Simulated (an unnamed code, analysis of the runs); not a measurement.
# linear Sb chain: one bond drawn out, part 3 of 4

Aim: how does the conductance of a linear Sb chain fall as one bond is opened?

unnamed code; DFT LDA, plane waves, PAW; relaxation of a chain's period (the session's first sound run).

So far, conductance of the junction (G₀): step 4 (transmission, stretch of the bond -0.2 Å) 2.94; step 5 (stretch of the bond 0.3 Å) 2.81. Also conductance of the lead as this run defines it (G₀): step 3 (the perfect wire) 3.00.

## (6) Conductance and thermopower from T(E)

This step: Landauer integrals over the computed T(E), interpolated linearly between its energies (analysis of the runs above).

Conductance and thermopower are moments of T(E) over the thermal window; sliding the window along E stands for a gate that leaves T(E) rigid.

Numbers from this step:

* conductance at 300 K, interpolated from T(E): 2.813 G₀
* thermopower at 300 K: -0.1522 μV/K
* Lorenz number over L0: 0.9979

T(E) held rigid; rough near sharp steps of T(E). Table of conductance at 300 K by shift of the leads' level:

| shift of the leads' level (eV) | conductance at 300 K (G₀) |
| --- | --- |
| -1.50 | 2.03 |
| -1.25 | 2.33 |
| -1.00 | 2.42 |
| -0.75 | 2.48 |
| -0.50 | 2.61 |
| -0.25 | 2.76 |
| 0.00 | 2.81 |
| 0.25 | 2.80 |
| 0.50 | 2.75 |
| 0.75 | 2.72 |
| 1.00 | 2.72 |
| 1.25 | 2.72 |
| 1.50 | 2.68 |

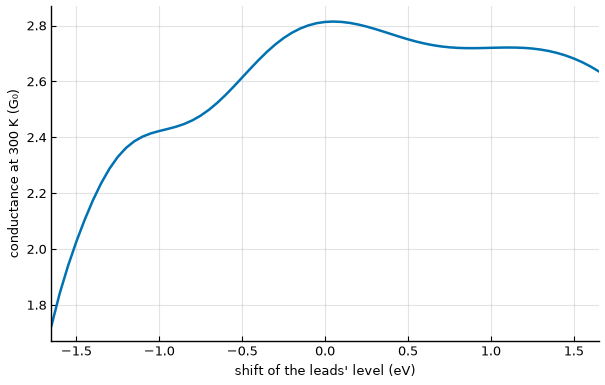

Conductance at 300 K against shift of the leads' level.

T(E) held rigid; rough near sharp steps of T(E). The thermopower at 300 K by shift of the leads' level:

| shift of the leads' level (eV) | thermopower at 300 K (μV/K) |
| --- | --- |
| -1.50 | -5.96 |
| -1.25 | -2.34 |
| -1.00 | -0.472 |
| -0.75 | -1.12 |
| -0.50 | -1.79 |
| -0.25 | -1.11 |
| 0.00 | -0.152 |
| 0.25 | 0.412 |
| 0.50 | 0.455 |
| 0.75 | 0.140 |
| 1.00 | -0.0396 |
| 1.25 | 0.161 |
| 1.50 | 0.652 |

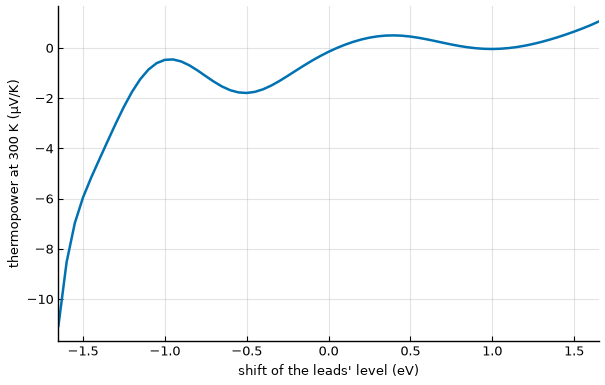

Thermopower at 300 K, plotted against shift of the leads' level.

The two levels move by half the bias each and T(E) is held rigid. The current from the zero-bias T(E) by bias:

| bias (V) | current from the zero-bias T(E) (μA) |
| --- | --- |
| 0.000 | 0 |
| 0.100 | 21.8 |
| 0.200 | 43.6 |
| 0.300 | 65.3 |
| 0.400 | 86.9 |
| 0.500 | 108 |
| 0.600 | 130 |
| 0.700 | 151 |
| 0.800 | 172 |
| 0.900 | 193 |
| 1.000 | 214 |
| 1.100 | 235 |
| 1.200 | 256 |
| 1.300 | 276 |
| 1.400 | 296 |
| 1.500 | 316 |
| 1.600 | 337 |
| 1.700 | 357 |
| 1.800 | 377 |
| 1.900 | 397 |
| 2.000 | 417 |

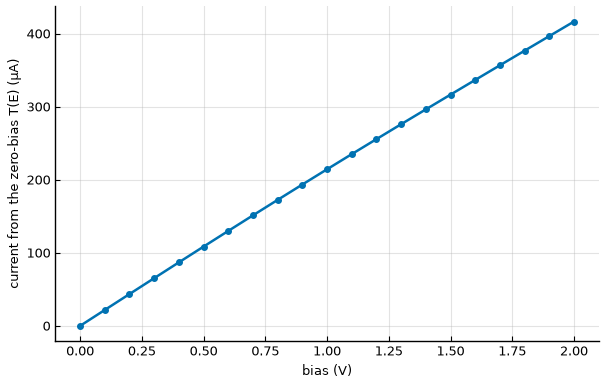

Current from the zero-bias T(E), plotted against bias.

By hand, Mott's formula: S = −(π²k²T/3e) d ln T/dE, and π²k²T/3e = 7.33 μV/K × eV at 300 K. The computed T is 2.81 at -0.075 eV and 2.82 at +0.065 eV, so d ln T/dE ≈ 0.0222 per eV and S ≈ -0.163 μV/K, against -0.152 from the integrals.

The thermopower is -0.152 μV/K. The Lorenz ratio is 1.00, where the Wiedemann-Franz law gives 1. Moving the level by up to 0.1 eV either way gives -0.50 to 0.13 μV/K.

## (7) Transmission, stretch of the bond 0.7 Å

This step: DFT LDA, plane waves, PAW; transmission of a junction in a chain (unnamed code).

The bond is now opened by 0.7 Å, the other bonds kept.

The cell differs from the one that the last finished run ended in (c 32.150 → 32.550 Å).

input.yaml

```yaml
crystal:
  lattice:
    - [7.5, 0.0, 0.0]
    - [0.0, 7.5, 0.0]
    - [0.0, 0.0, 32.5502781646]
  atoms:
    - { symbol: Sb, position: [0.5, 0.5, 0.0] }
    - { symbol: Sb, position: [0.5, 0.5, 0.081541234] }
    - { symbol: Sb, position: [0.5, 0.5, 0.163082468] }
    - { symbol: Sb, position: [0.5, 0.5, 0.244623702] }
    - { symbol: Sb, position: [0.5, 0.5, 0.326164936] }
    - { symbol: Sb, position: [0.5, 0.5, 0.40770617] }
    - { symbol: Sb, position: [0.5, 0.5, 0.510752596] }
    - { symbol: Sb, position: [0.5, 0.5, 0.59229383] }
    - { symbol: Sb, position: [0.5, 0.5, 0.673835064] }
    - { symbol: Sb, position: [0.5, 0.5, 0.755376298] }
    - { symbol: Sb, position: [0.5, 0.5, 0.836917532] }
    - { symbol: Sb, position: [0.5, 0.5, 0.918458766] }
kpoints:
  mp_grid: { grid: [1, 1, 4] }
scf:
  occupations: { method: fermi_dirac, width: 0.05 }
hamiltonian:
  xc: lda
output:
  transmission:
    e_range: [-2, 2]
    de: 0.035
    kmesh: [1, 1]
    reduced_basis: true
    leads: [[11, 0]]
  dos: { projected: true, e_range: [-4, 3] }
  write_potential: true
  write_density: true
  volumetric_format: npy
```

Run with:

```console
dft run input.yaml --threads 4 --pin off --max-ram 8192MiB --backend cpu --events-out ev --progress --plain --runs-dir out
```

Numbers of over 12 decimals in the logs are rounded to 6 here.

The program printed:

```text
[...]
Crystal: 12 atoms, lattice volume = 1830.953 Å³
Basis set: ecut = 420 eV, 35781 PW (Γ)
Bands: 108, of which v1, the nominal top of the filled ones, is band 90 counted from 1 (89 counted from 0)
Symmetry: 16 space group operations
[...]
k-points: 3 of 4
[...]
basis      : 497 plane waves across, 41 finite elements along
  points     : 1, standing for a mesh of 1 x 1
[...]
filled         : 2.4 meV under the level at which it is neutral
    channels       : 3.000000e0 a spin
[...]
junction   : crystal 0 to crystal 0, -0.63 to 29.27 Å
    transmission   : 2.024995e0 a spin
[...]
conductance    : 2.7850e14 S/m² at 300 K (2.7849e14 on every other energy)
[...]
resistance     : 1.1708e-3 Ω µm² beyond half of each lead's own
[key lines of the parts left out:]
SCF converged after 8 iterations
Free energy (F): -76011.581404 eV
Fermi energy:    -2.183787 eV
```

The job ended after 48 s (4 threads of Intel Xeon Platinum 8375C at 2.90GHz (Ice Lake), shared host; peak memory 3 GiB; 2.9 min of CPU time).

Table of transmission, one spin by energy, zero at the Fermi level:

| energy (eV) | transmission, one spin |
| --- | --- |
| -2.0000 | 0.659 |
| -1.7550 | 0.744 |
| -1.5100 | 0.949 |
| -1.2650 | 1.17 |
| -0.9850 | 1.28 |
| -0.7400 | 1.32 |
| -0.4950 | 1.50 |
| -0.2500 | 1.81 |
| -0.0050 | 2.02 |
| 0.0650 | 2.04 |
| 0.2400 | 2.00 |
| 0.4850 | 1.87 |
| 0.7650 | 1.80 |
| 1.0100 | 1.81 |
| 1.2550 | 1.82 |
| 1.5000 | 1.74 |
| 1.7450 | 1.59 |

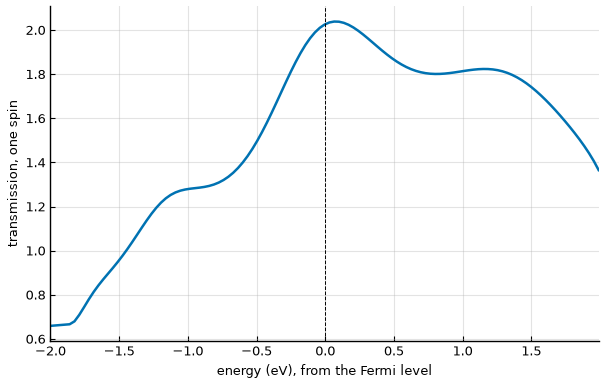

Transmission, one spin against energy.

The conductance is 2.02 G₀, with 3 channels a spin open in the lead. The conductance is 0.72 times that of the last run that gave one. The lead's Hamiltonian steps by 59.8 meV, which the program calls too much for a lead.

## (8) Transmission, stretch of the bond 1.2 Å

The bond is now opened by 1.2 Å, the other bonds kept.

The cell differs from the one that the last finished run ended in (c 32.550 → 33.050 Å).

input.yaml, the sections that differ from step 7:

```yaml
crystal:
  lattice:
    - [7.5, 0.0, 0.0]
    - [0.0, 7.5, 0.0]
    - [0.0, 0.0, 33.0502781646]
  atoms:
    - { symbol: Sb, position: [0.5, 0.5, 0.0] }
    - { symbol: Sb, position: [0.5, 0.5, 0.08030764] }
    - { symbol: Sb, position: [0.5, 0.5, 0.16061528] }
    - { symbol: Sb, position: [0.5, 0.5, 0.240922921] }
    - { symbol: Sb, position: [0.5, 0.5, 0.321230561] }
    - { symbol: Sb, position: [0.5, 0.5, 0.401538201] }
    - { symbol: Sb, position: [0.5, 0.5, 0.518154159] }
    - { symbol: Sb, position: [0.5, 0.5, 0.598461799] }
    - { symbol: Sb, position: [0.5, 0.5, 0.678769439] }
    - { symbol: Sb, position: [0.5, 0.5, 0.759077079] }
    - { symbol: Sb, position: [0.5, 0.5, 0.83938472] }
    - { symbol: Sb, position: [0.5, 0.5, 0.91969236] }
# kpoints, scf, hamiltonian, output: as in step 7
```

The program printed:

```text
[...]
Crystal: 12 atoms, lattice volume = 1859.078 Å³
Basis set: ecut = 420 eV, 36359 PW (Γ)
Bands: 108, of which v1, the nominal top of the filled ones, is band 90 counted from 1 (89 counted from 0)
Symmetry: 16 space group operations
[...]
k-points: 3 of 4
[...]
basis      : 497 plane waves across, 42 finite elements along
  points     : 1, standing for a mesh of 1 x 1
[...]
filled         : 0.6 meV under the level at which it is neutral
    channels       : 3.000000e0 a spin
[...]
junction   : crystal 0 to crystal 0, -0.63 to 29.77 Å
    transmission   : 9.422064e-1 a spin
[...]
conductance    : 1.2951e14 S/m² at 300 K (1.2951e14 on every other energy)
[...]
resistance     : 5.3015e-3 Ω µm² beyond half of each lead's own
[key lines of the parts left out:]
SCF converged after 9 iterations
Free energy (F): -76011.266568 eV
Fermi energy:    -2.224621 eV
```

Run time: 44 s. Hardware: 4 threads; peak memory 3.1 GiB; 2.6 min of CPU time.

The conductance is 0.940 G₀, with 3 channels a spin open in the lead. The conductance is 0.47 times that of the last run that gave one. The lead's Hamiltonian steps by 83.1 meV, which the program calls too much for a lead. The largest term of the program's error estimate is 7 %.

## (9) Transmission, stretch of the bond 1.8 Å

The bond is now opened by 1.8 Å, the other bonds kept.

The cell differs from the one that the last finished run ended in (c 33.050 → 33.650 Å).

input.yaml

```yaml
crystal:
  lattice:
    - [7.5, 0.0, 0.0]
    - [0.0, 7.5, 0.0]
    - [0.0, 0.0, 33.6502781646]
  atoms:
    - { symbol: Sb, position: [0.5, 0.5, 0.0] }
    - { symbol: Sb, position: [0.5, 0.5, 0.078875718] }
    - { symbol: Sb, position: [0.5, 0.5, 0.157751436] }
    - { symbol: Sb, position: [0.5, 0.5, 0.236627154] }
    - { symbol: Sb, position: [0.5, 0.5, 0.315502872] }
    - { symbol: Sb, position: [0.5, 0.5, 0.394378589] }
    - { symbol: Sb, position: [0.5, 0.5, 0.526745693] }
    - { symbol: Sb, position: [0.5, 0.5, 0.605621411] }
    - { symbol: Sb, position: [0.5, 0.5, 0.684497128] }
    - { symbol: Sb, position: [0.5, 0.5, 0.763372846] }
    - { symbol: Sb, position: [0.5, 0.5, 0.842248564] }
    - { symbol: Sb, position: [0.5, 0.5, 0.921124282] }
kpoints:
  mp_grid: { grid: [1, 1, 4] }
scf:
  occupations: { method: fermi_dirac, width: 0.05 }
hamiltonian:
  xc: lda
output:
  transmission:
    e_range: [-2, 2]
    de: 0.035
    kmesh: [1, 1]
    reduced_basis: true
    leads: [[11, 0]]
  dos: { projected: true, e_range: [-4, 3] }
  write_potential: true
  write_density: true
  volumetric_format: npy
  elf: true
```

The program printed:

```text
[...]
Crystal: 12 atoms, lattice volume = 1892.828 Å³
Basis set: ecut = 420 eV, 37049 PW (Γ)
Bands: 108, of which v1, the nominal top of the filled ones, is band 90 counted from 1 (89 counted from 0)
Symmetry: 16 space group operations
[...]
k-points: 3 of 4
[...]
basis      : 497 plane waves across, 43 finite elements along
  points     : 1, standing for a mesh of 1 x 1
[...]
filled         : 18.9 meV over the level at which it is neutral
    channels       : 3.000000e0 a spin
[...]
junction   : crystal 0 to crystal 0, -0.63 to 30.37 Å
    transmission   : 2.913773e-1 a spin
[...]
conductance    : 4.0070e13 S/m² at 300 K (4.0072e13 on every other energy)
[...]
resistance     : 2.2537e-2 Ω µm² beyond half of each lead's own
[key lines of the parts left out:]
SCF converged after 9 iterations
Free energy (F): -76011.078075 eV
Fermi energy:    -2.250712 eV
```

It took 45 s on 4 threads; peak memory 3.1 GiB; 2.6 min of CPU time.

The conductance is 0.291 G₀, with 3 channels a spin open in the lead. The conductance is 0.31 times that of the last run that gave one. The lead's Hamiltonian steps by 98.8 meV, which the program calls too much for a lead. The largest term of the program's error estimate is 10 %.

## (10) Landauer integrals

This step: Landauer integrals over the computed T(E), interpolated linearly between its energies (analysis of the runs above).

This step gave:

| Quantity | Value |
| --- | --- |
| conductance at 300 K, interpolated from T(E) | 0.2908 G₀ |
| thermopower at 300 K | -3.543 μV/K |
| Lorenz number over L0 | 0.9866 |

T(E) held rigid; rough near sharp steps of T(E). Conductance at 300 K against shift of the leads' level:

| shift of the leads' level (eV) | conductance at 300 K (G₀) |
| --- | --- |
| -1.50 | 0.107 |
| -1.25 | 0.129 |
| -1.00 | 0.146 |
| -0.75 | 0.160 |
| -0.50 | 0.184 |
| -0.25 | 0.234 |
| 0.00 | 0.291 |
| 0.25 | 0.296 |
| 0.50 | 0.284 |
| 0.75 | 0.288 |
| 1.00 | 0.309 |
| 1.25 | 0.328 |
| 1.50 | 0.333 |

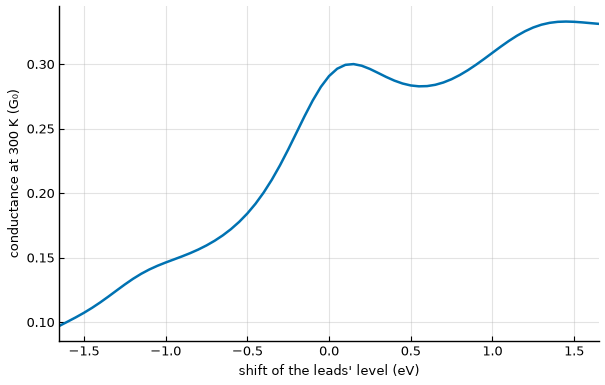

Conductance at 300 K against shift of the leads' level.

T(E) held rigid; rough near sharp steps of T(E). Thermopower at 300 K against shift of the leads' level:

| shift of the leads' level (eV) | thermopower at 300 K (μV/K) |
| --- | --- |
| -1.6 | -4.80 |
| -1.4 | -5.55 |
| -1.2 | -4.53 |
| -1.0 | -2.45 |
| -0.8 | -2.80 |
| -0.6 | -4.44 |
| -0.4 | -6.82 |
| -0.2 | -7.65 |
| 0.0 | -3.54 |
| 0.2 | 0.921 |
| 0.4 | 1.29 |
| 0.6 | -0.306 |
| 0.8 | -1.76 |
| 1.0 | -2.22 |
| 1.2 | -1.44 |
| 1.4 | -0.219 |
| 1.6 | 0.249 |

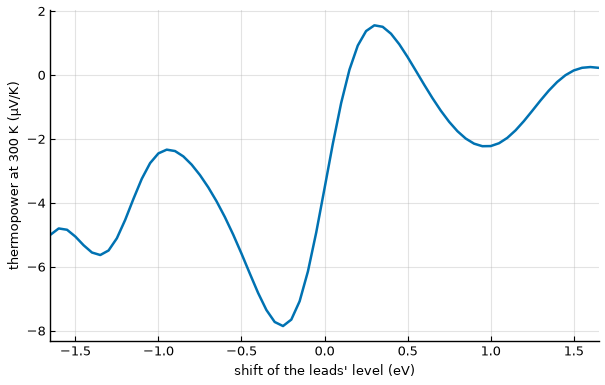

Thermopower at 300 K, plotted against shift of the leads' level.

The two levels move by half the bias each and T(E) is held rigid. Current from the zero-bias T(E) against bias:

| bias (V) | current from the zero-bias T(E) (μA) |
| --- | --- |
| 0.000 | 0 |
| 0.100 | 2.25 |
| 0.200 | 4.48 |
| 0.300 | 6.67 |
| 0.400 | 8.81 |
| 0.500 | 10.9 |
| 0.600 | 12.9 |
| 0.700 | 14.9 |
| 0.800 | 16.8 |
| 0.900 | 18.7 |
| 1.000 | 20.5 |
| 1.100 | 22.3 |
| 1.200 | 24.1 |
| 1.300 | 25.8 |
| 1.400 | 27.6 |
| 1.500 | 29.3 |
| 1.600 | 31.0 |
| 1.700 | 32.8 |
| 1.800 | 34.5 |
| 1.900 | 36.3 |
| 2.000 | 38.0 |

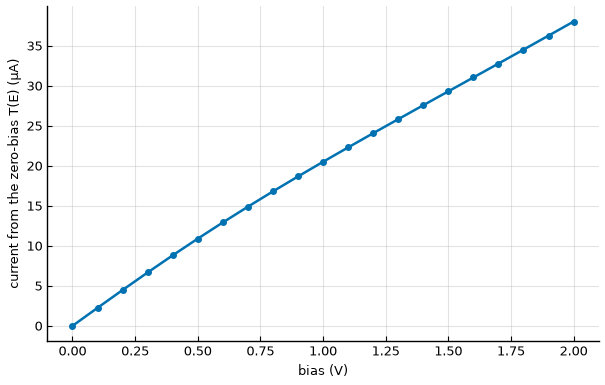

Current from the zero-bias T(E) against bias.

The thermopower is -3.54 μV/K. The Lorenz ratio is 0.99, where the Wiedemann-Franz law gives 1. Moving the level by up to 0.1 eV either way gives -6.1 to -0.88 μV/K.

## (11) The open system, stretch of the bond 2.5 Å

This step: DFT LDA, plane waves, PAW; transmission of a junction in a chain (unnamed code).

The bond is now opened by 2.5 Å, the other bonds kept.

The cell differs from the one that the last finished run ended in (c 33.650 → 34.350 Å).

input.yaml

```yaml
crystal:
  lattice:
    - [7.5, 0.0, 0.0]
    - [0.0, 7.5, 0.0]
    - [0.0, 0.0, 34.3502781646]
  atoms:
    - { symbol: Sb, position: [0.5, 0.5, 0.0] }
    - { symbol: Sb, position: [0.5, 0.5, 0.077268365] }
    - { symbol: Sb, position: [0.5, 0.5, 0.154536731] }
    - { symbol: Sb, position: [0.5, 0.5, 0.231805096] }
    - { symbol: Sb, position: [0.5, 0.5, 0.309073462] }
    - { symbol: Sb, position: [0.5, 0.5, 0.386341827] }
    - { symbol: Sb, position: [0.5, 0.5, 0.536389807] }
    - { symbol: Sb, position: [0.5, 0.5, 0.613658173] }
    - { symbol: Sb, position: [0.5, 0.5, 0.690926538] }
    - { symbol: Sb, position: [0.5, 0.5, 0.768194904] }
    - { symbol: Sb, position: [0.5, 0.5, 0.845463269] }
    - { symbol: Sb, position: [0.5, 0.5, 0.922731635] }
kpoints:
  mp_grid: { grid: [1, 1, 4] }
scf:
  occupations: { method: fermi_dirac, width: 0.05 }
hamiltonian:
  xc: lda
output:
  transmission:
    e_range: [-2, 2]
    de: 0.035
    kmesh: [1, 1]
    reduced_basis: true
    leads: [[11, 0]]
  dos: { projected: true, e_range: [-4, 3] }
  write_potential: true
  write_density: true
  volumetric_format: npy
```

The program printed:

```text
[...]
Crystal: 12 atoms, lattice volume = 1932.203 Å³
Basis set: ecut = 420 eV, 37731 PW (Γ)
Bands: 108, of which v1, the nominal top of the filled ones, is band 90 counted from 1 (89 counted from 0)
Symmetry: 16 space group operations
[...]
k-points: 3 of 4
[...]
basis      : 497 plane waves across, 43 finite elements along
  points     : 1, standing for a mesh of 1 x 1
[...]
filled         : 39.2 meV over the level at which it is neutral
    channels       : 3.000000e0 a spin
[...]
junction   : crystal 0 to crystal 0, -0.63 to 31.07 Å
    transmission   : 6.326476e-2 a spin
[...]
conductance    : 8.7111e12 S/m² at 300 K (8.7125e12 on every other energy)
[...]
resistance     : 1.1238e-1 Ω µm² beyond half of each lead's own
[key lines of the parts left out:]
SCF converged after 9 iterations
Free energy (F): -76010.998749 eV
Fermi energy:    -2.276030 eV
```

Wall time 43 s (4 threads); peak memory 3.2 GiB; 2.5 min of CPU time.

The transmission, one spin by energy, zero at the Fermi level:

| energy (eV) | transmission, one spin |
| --- | --- |
| -2.0000 | 0.0137 |
| -1.7550 | 0.0163 |
| -1.5100 | 0.0198 |
| -1.2650 | 0.0244 |
| -0.9850 | 0.0292 |
| -0.7400 | 0.0335 |
| -0.4950 | 0.0398 |
| -0.2500 | 0.0506 |
| -0.0050 | 0.0633 |
| 0.2400 | 0.0673 |
| 0.4850 | 0.0691 |
| 0.7650 | 0.0759 |
| 1.0100 | 0.0859 |
| 1.2550 | 0.0968 |
| 1.5000 | 0.106 |
| 1.7450 | 0.117 |

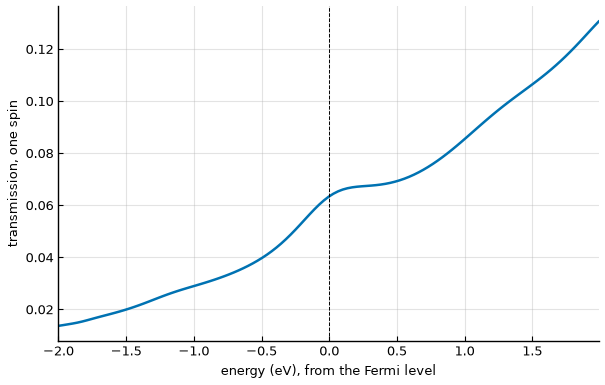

Transmission, one spin against energy.

The conductance is 0.0632 G₀, with 3 channels a spin open in the lead. The conductance is 0.22 times that of the last run that gave one. The lead's Hamiltonian steps by 106.1 meV, which the program calls too much for a lead. The largest term of the program's error estimate is 12 %.

## (12) The open system, stretch of the bond 3.3 Å

The bond is now opened by 3.3 Å, the other bonds kept.

The cell differs from the one that the last finished run ended in (c 34.350 → 35.150 Å).

input.yaml, the sections that differ from step 11:

```yaml
crystal:
  lattice:
    - [7.5, 0.0, 0.0]
    - [0.0, 7.5, 0.0]
    - [0.0, 0.0, 35.1502781646]
  atoms:
    - { symbol: Sb, position: [0.5, 0.5, 0.0] }
    - { symbol: Sb, position: [0.5, 0.5, 0.075509782] }
    - { symbol: Sb, position: [0.5, 0.5, 0.151019564] }
    - { symbol: Sb, position: [0.5, 0.5, 0.226529346] }
    - { symbol: Sb, position: [0.5, 0.5, 0.302039129] }
    - { symbol: Sb, position: [0.5, 0.5, 0.377548911] }
    - { symbol: Sb, position: [0.5, 0.5, 0.546941307] }
    - { symbol: Sb, position: [0.5, 0.5, 0.622451089] }
    - { symbol: Sb, position: [0.5, 0.5, 0.697960871] }
    - { symbol: Sb, position: [0.5, 0.5, 0.773470654] }
    - { symbol: Sb, position: [0.5, 0.5, 0.848980436] }
    - { symbol: Sb, position: [0.5, 0.5, 0.924490218] }
# kpoints, scf, hamiltonian, output: as in step 11
```

The program printed:

```text
[...]
Crystal: 12 atoms, lattice volume = 1977.203 Å³
Basis set: ecut = 420 eV, 38669 PW (Γ)
Bands: 108, of which v1, the nominal top of the filled ones, is band 90 counted from 1 (89 counted from 0)
Symmetry: 16 space group operations
[...]
k-points: 3 of 4
[...]
basis      : 497 plane waves across, 44 finite elements along
  points     : 1, standing for a mesh of 1 x 1
[...]
filled         : 48.4 meV over the level at which it is neutral
    channels       : 3.000000e0 a spin
[...]
junction   : crystal 0 to crystal 0, -0.63 to 31.87 Å
    transmission   : 9.960131e-3 a spin
[...]
conductance    : 1.3741e12 S/m² at 300 K (1.3745e12 on every other energy)
[...]
resistance     : 7.2535e-1 Ω µm² beyond half of each lead's own
[key lines of the parts left out:]
SCF converged after 9 iterations
Free energy (F): -76010.974811 eV
Fermi energy:    -2.315202 eV
```

Wall time 43 s (4 threads); peak memory 3.2 GiB; 2.5 min of CPU time.

Transmission, one spin against energy, zero at the Fermi level:

| energy (eV) | transmission, one spin |
| --- | --- |
| -2.000 | 0.00164 |
| -1.510 | 0.00255 |
| -0.985 | 0.00408 |
| -0.495 | 0.00608 |
| -0.005 | 0.00996 |
| 0.485 | 0.0125 |
| 1.010 | 0.0179 |
| 1.500 | 0.0260 |

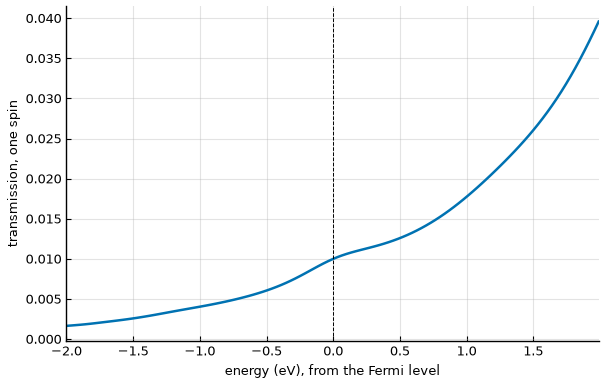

Transmission, one spin against energy.

The conductance is 0.00998 G₀, with 3 channels a spin open in the lead. The conductance is 0.16 times that of the last run that gave one. The lead's Hamiltonian steps by 108.2 meV, which the program calls too much for a lead. The largest term of the program's error estimate is 15 %.

[end of part 3 of 4]

[Logs are printed without paths, hosts, clocks, repeated set-up lines and the standing remarks that a program may print on its own settings, such as how far it seeks lower states.]

[Hosts, paths, dates, database ids (printed as entryN), source tags and the programs' standing remarks are cut or masked in the printed files.]
